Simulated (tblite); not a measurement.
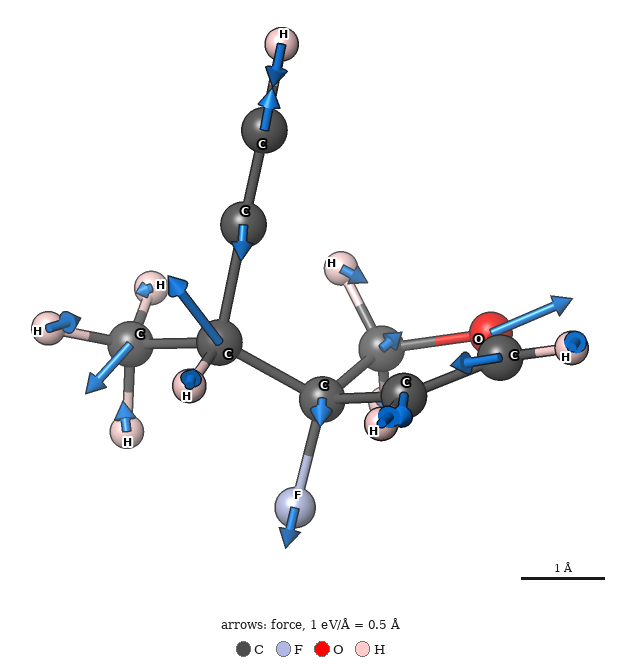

Starting geometry of C8H9FO with the computed forces as blue arrows. The picture is a ball-and-stick view, seen at a tilt.

Theory: tblite, GFN2-xTB geometry optimisation, gas phase. 

> What follows when this structure is relaxed?

It isn't relaxed: the largest force vector, on a C atom, is 2.41 eV/Å. The final displacements follow the starting forces only in part (cosine between the two patterns 0.37). Over 63 geometry steps the energy falls by 56.5 kJ/mol. The largest move after the best rigid fit is that of an H atom, 0.31 Å. By element the largest moves are H 0.31 Å, O 0.10 Å, C 0.09 Å, F 0.07 Å. Among the contacts that change: C–C 1.480 → 1.540 Å, C–O 1.389 → 1.351 Å, C–H 1.107 → 1.070 Å, C–C 1.485 → 1.451 Å. Bond angles that change, for instance: O–C–H 128.4° → 115.1°, C–C–H 122.8° → 129.7°, C–C–O 108.9° → 115.2°.

Time and hardware: the GFN2-xTB geometry optimisation behind this (19 atoms in its input) took 1.4 s (wall time) on one thread of Intel Xeon at 2.5 GHz, with a peak memory of 0.18 GiB. The host was shared, so the time is rough.
